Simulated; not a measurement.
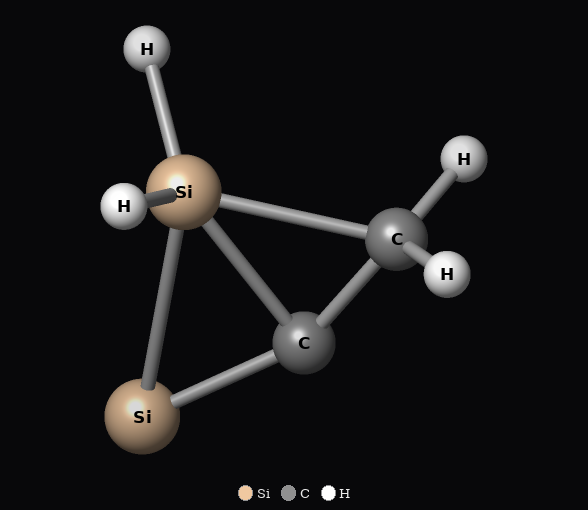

Computed geometry: PBE0-D4/def2-TZVP optimisation. No frequency run is at hand to confirm it as a minimum. Properties computed with RKS PBE0-D4/def2-TZVPP.

### Estimate the dispersion correction.

−17.4 kJ/mol.

### Give the HOMO energy (Kohn–Sham orbital) at this level.

−6.77 eV.

### Give the LUMO energy (Kohn–Sham orbital) at this level.

−1.12 eV.

The PBE0-D4/def2-TZVPP run behind this (8 atoms in its input) took 5.5 s (wall time) on 2 threads of Arm Neoverse N1. The host was shared, so the time is rough. The program was a development build.
